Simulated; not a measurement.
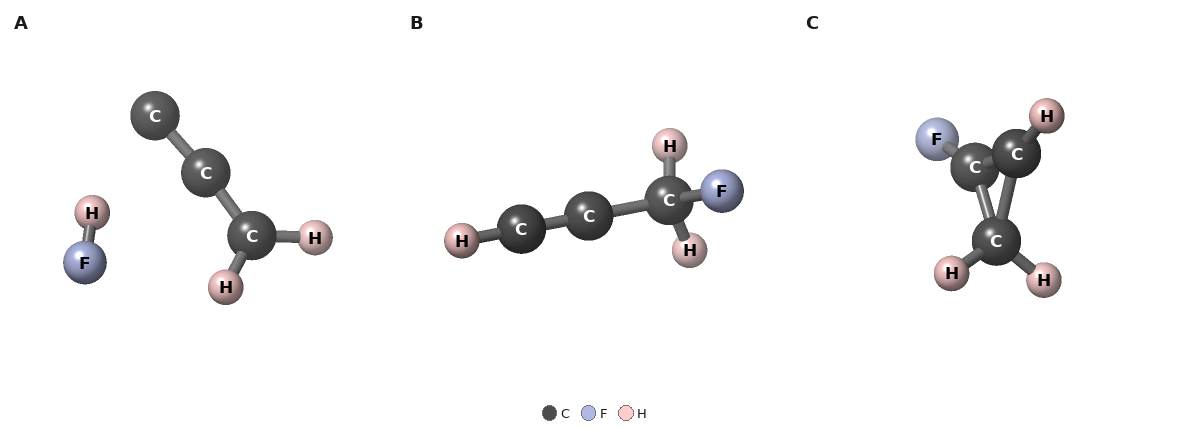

3 stationary structures of one formula. Geometries: PBE-D4/def2-SVP. Electronic energies: PBE-D4/def2-SVP, without zero-point energy. No frequency run is at hand to confirm each as a minimum. Each is one conformer, not always the lowest.

### Which is lowest in energy, and by how much?

B is lowest (Cs); C lies 0.417 eV above it (Cs), A lies 2.899 eV above it (Cs).

Run times: 3 timed runs behind this (inputs of 7 atoms) needed 15 to 41 s of wall time each, on 2 threads of Arm Neoverse V2. The hosts were shared, and the program was a development build.
